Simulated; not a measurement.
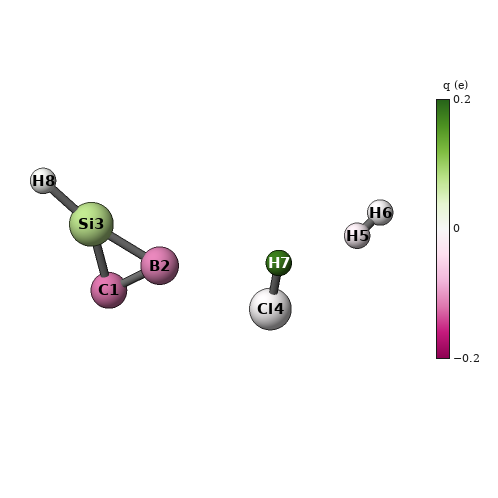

Atoms are coloured by their Mulliken charges. Computed geometry: PBE-D4/def2-SVP optimisation. No frequency run is at hand to confirm it as a minimum. Level of theory: RKS PBE-D4/def2-SVP.

List the Mulliken charges.

```csv
atom,value (e)
C1,−0.12
B2,−0.11
Si3,0.08
Cl4,0.00
H5,−0.02
H6,0.00
H7,0.18
H8,0.00
```

Mulliken values depend strongly on the basis set and can even reverse the polarity of a bond.

Cost: the run behind this (8 atoms in its input) took 72 s of wall time on 2 threads of Intel Xeon Platinum 8259CL. The host was shared with other jobs. The program was a development build.
